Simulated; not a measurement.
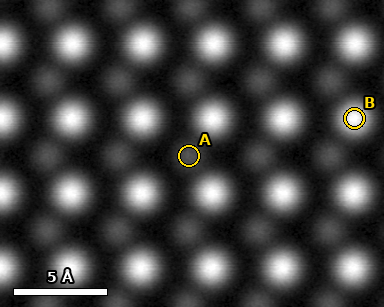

Dark-field STEM-like image of AcAs (P-6m2, No. 187) along [100]. Simulation: incoherent imaging, intensity Z^1.7 per atom, probe width 1.30 Å, thin sample. The probe carries 25 % of its weight in a tail 2.5 times as wide. The display is stretched by a gamma of 0.65; percentages refer to the linear signal. Shot noise and a slight drift were added. Structure: the geometry relaxed at fixed volume with DFT PBE, scalar-relativistic, plane waves, PAW; the starting structure was generated, so it need not be a known form of this composition.

```yaml
crystal:
  lattice:
    - [4.38765, 0.00000, 0.00000]
    - [-2.19382, 3.79981, 0.00000]
    - [0.00000, 0.00000, 4.01829]
  atoms:
    - { symbol: Ac, position: [0.00000, 0.00000, 0.00000] }
    - { symbol: As, position: [0.66667, 0.33333, 0.50000] }
```

> Assign the marked columns.

A: As (1 As per 4.39 Å along the beam; about 20 % of the brightest peak). B: Ac (1 Ac per 4.39 Å along the beam; the brightest kind). Brightness is counted from the darkest point of the image.

Time and hardware: a run of the PBE fixed-volume relaxation behind this (2 atoms in its input) took 46 s (wall time) on 2 threads of Arm Neoverse V1. Command: `dft run input.yaml --threads 2 --pin off --max-ram 3072MiB --backend cpu --events-out ev --progress --plain --runs-dir out`. The host was shared, and the program was a development build.
